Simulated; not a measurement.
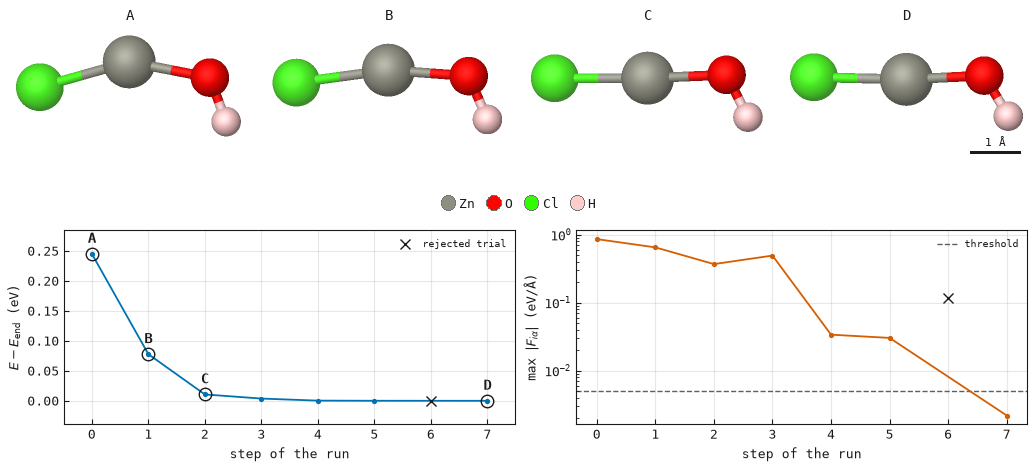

Frames of a relaxation of ZnHOCl, marked on the history of the run. The picture is a ball-and-stick view, seen at a tilt.

All numbers below come from RKS PBE0-D4/def2-TZVP. Settings: force threshold 0.005 eV/Å; at most 200 steps.

### What happens along the run?

The energy falls by 0.245 eV in 6 accepted moves (7 points after the start). The largest force component goes from 0.86 to 0.0022 eV/Å. The line search rejected the trial step at point 6 of the run, counted from 0. The atom that moves furthest after the best rigid fit is the Zn atom (0.37 Å). By element the largest moves are Zn 0.37 Å, Cl 0.21 Å, H 0.17 Å, O 0.07 Å. Near-neighbour distances that change, for instance: Cl–Zn 2.140 → 2.083 Å, O–Zn 1.815 → 1.766 Å. Among the angles between lasting bonds that change: O–Zn–Cl 155.3° → 176.2°. From step 0 to 1: the Zn atom moves most (0.17 Å), energy −0.167 eV. From step 1 to 2: the Zn atom moves most (0.17 Å), energy −0.067 eV. From step 2 to 7: the H atom moves most (0.04 Å), energy −0.011 eV.

Run time: the PBE0-D4/def2-TZVP relaxation behind this (4 atoms in its input) took 5.5 s of wall time on 8 threads of Arm Neoverse V2. The command was `dft run in.yaml --threads 8 --pin off --events-out ev --progress --plain --max-ram 19148MiB`. The host was shared with other jobs. The program was a development build.
